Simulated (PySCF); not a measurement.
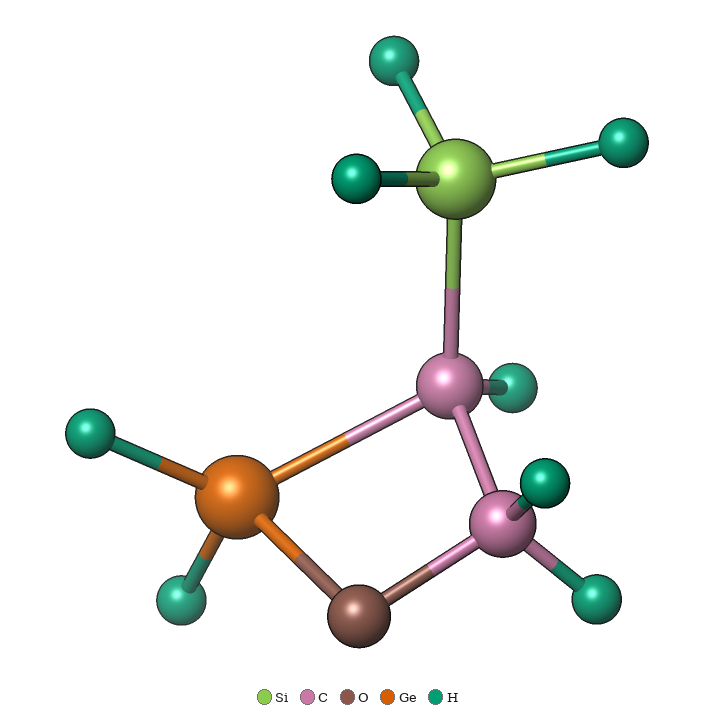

The computed structure is the end point of a GFN2-xTB optimisation. No frequency run is at hand to confirm it as a minimum. Properties computed with CAM-B3LYP/def2-SVPD, gas phase (PySCF 2.14.0). Excitations: vertical, linear response.

What does the calculation give?

The species is C₂H₈GeOSi (`[SiH3][C@H]1C[O][GeH2]1`).
- dipole moment: 2.18 D
- HOMO energy (Kohn–Sham orbital): −8.80 eV
- LUMO energy (Kohn–Sham orbital): 0.16 eV
- HOMO–LUMO gap: 8.97 eV
- mean static polarisability: 81.5 bohr³
- lowest vertical singlet excitation: 5.59 eV
- its oscillator strength: 0.001
- brightest of the 8 lowest singlets: 7.68 eV
- its oscillator strength: 0.11

The geometry is semi-empirical. Around Ge, Si such bond lengths and angles can be off by a tenth of an ångström or more and by several degrees, and values that hang on the shape move with them.

The TDDFT CAM-B3LYP/def2-SVPD run behind this (13 atoms in its input) took 45 s of wall time on one thread of Arm Neoverse V1, with a peak memory of 0.85 GiB. The host was shared, so the time is rough.
